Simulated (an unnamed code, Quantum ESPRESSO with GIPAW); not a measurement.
# ²⁹Si MAS NMR of amorphous B₂Si₁₁O₂₅, calculated

The model of amorphous boron-doped silica has 38 atoms (B₂Si₁₁O₂₅). It was melted and quenched by classical molecular dynamics and then relaxed with PBE. GIPAW shieldings (PBE, Quantum ESPRESSO) of its 11 Si atoms became shifts by a line fitted to 11 measured values of crystals (zero: tetramethylsilane), with a scatter of 1.4 ppm. The spectrum is drawn for fast spinning at 14.1 T, each atom's line broadened by 4 ppm.

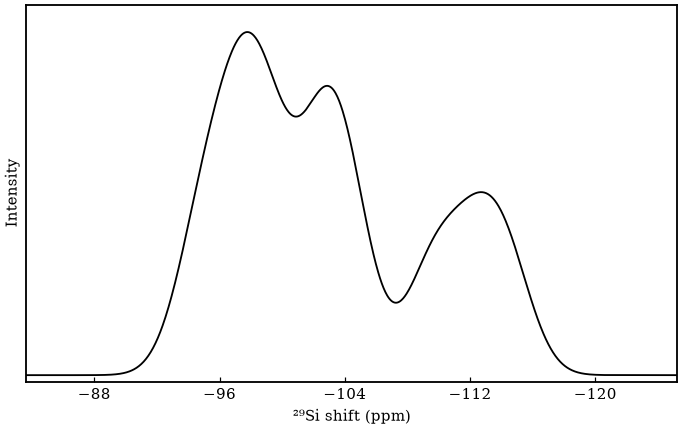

The isotropic shifts run from −94.6 to −114.3 ppm. No two atoms of a glass have quite the same surroundings, which spreads their shifts into a band. Its humps here come from there being just 11 atoms.

Wall times in the study that this comes from, which may hold more runs than are used here (PBE, Si11B2O25, 38 atoms), on shared hosts:

| program | run | k-mesh | cutoff | hardware | wall time |
| --- | --- | --- | --- | --- | --- |
| unnamed code | cell relaxation | 2×2×2 | 420 eV | 5 threads of Intel Xeon at 2.30GHz | 1.9 min |
| unnamed code | SCF and fields at the nuclei | 2×2×2 | 420 eV | 5 threads of Intel Xeon at 2.30GHz | 15 s |

Each time is that of one step. Some steps read the files of earlier runs, which need not all be listed here.

[This study's Quantum ESPRESSO runs used a patched development version (8.0dev).]
